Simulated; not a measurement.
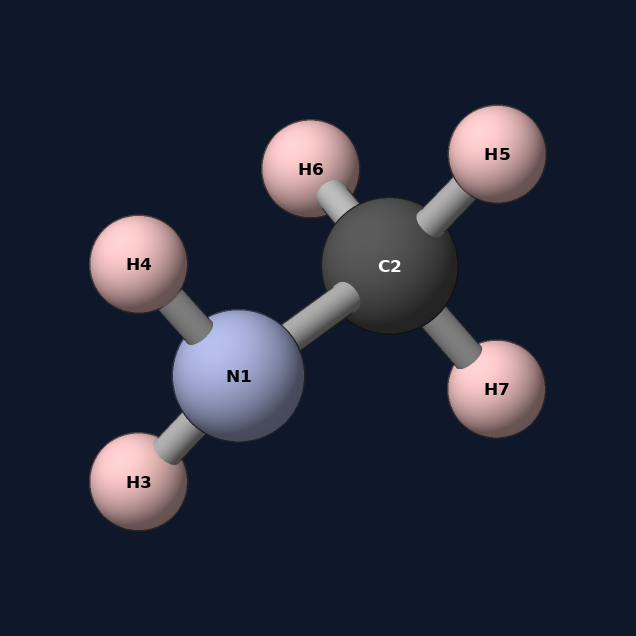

The questions are on Mulliken charges. The geometry was computed by an optimisation with PBE0-D4/def2-TZVP. Method: RKS PBE0-D4/def2-TZVP.

> Which atom carries the highest charge (most positive or least negative)?

H3, H4 (0.22 e).

> And the lowest?

N1 (−0.52 e).

List the Mulliken charges.

```
atom  value (e)
  N1      −0.52
  C2      −0.27
  H3       0.22
  H4       0.22
  H5       0.12
  H6       0.10
  H7       0.12
```

Mulliken values depend strongly on the basis set and can even reverse the polarity of a bond.

Time and hardware: the PBE0-D4/def2-TZVP vibrational analysis behind this (7 atoms in its input) needed 28 s of wall time on 4 threads of Intel Xeon at 2.5 GHz. The host was shared, and the program was a development build.
